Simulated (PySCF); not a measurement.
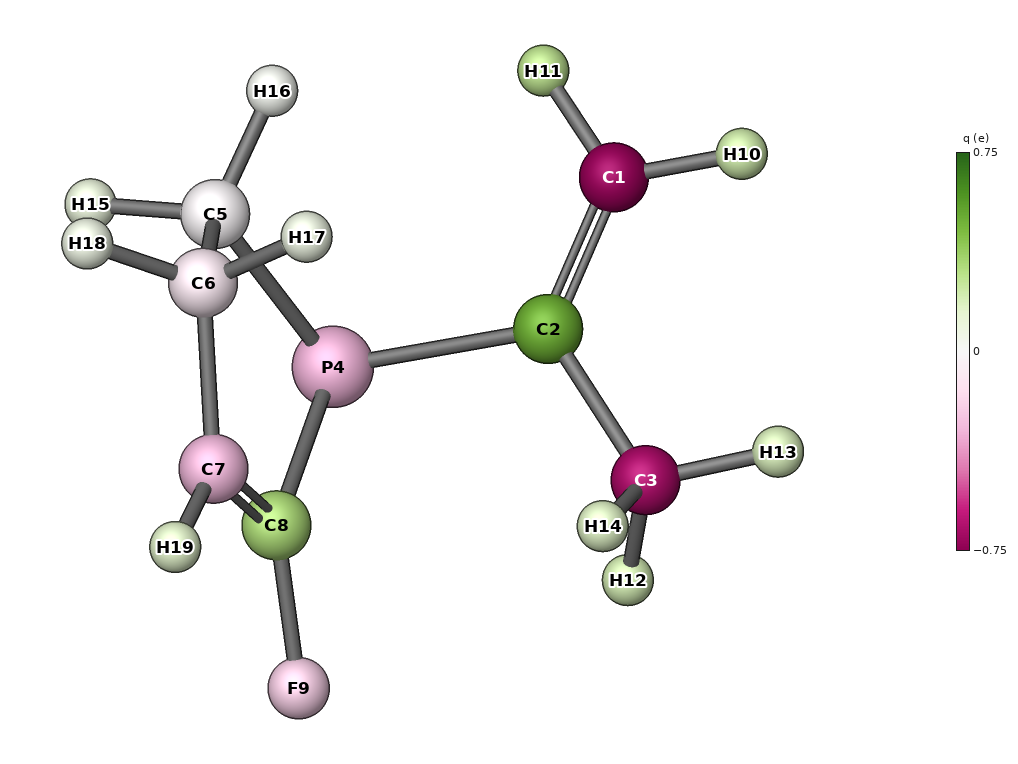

Atoms are coloured by their ESP-fitted charges. The geometry was computed by an optimisation with GFN2-xTB. No frequency run is at hand to confirm it as a minimum. Level of theory: PBE0/pcSseg-1, gas phase (PySCF 2.14.0).

Give the ESP-fitted charges atom by atom.

| atom | value (e) |
| --- | --- |
| C1 | −0.72 |
| C2 | 0.49 |
| C3 | −0.66 |
| P4 | −0.30 |
| C5 | −0.02 |
| C6 | −0.08 |
| C7 | −0.29 |
| C8 | 0.33 |
| F9 | −0.20 |
| H10 | 0.22 |
| H11 | 0.27 |
| H12 | 0.20 |
| H13 | 0.18 |
| H14 | 0.17 |
| H15 | 0.10 |
| H16 | 0.03 |
| H17 | 0.07 |
| H18 | 0.06 |
| H19 | 0.15 |

The geometry is semi-empirical. Around P such bond lengths and angles can be off by a tenth of an ångström or more and by several degrees, and values that hang on the shape move with them.

Cost: the PBE0/pcSseg-1 NMR shielding run behind this (19 atoms in its input) took 43 s on one thread of Arm Neoverse V2, with a peak memory of 1 GiB. The host was shared with other jobs.
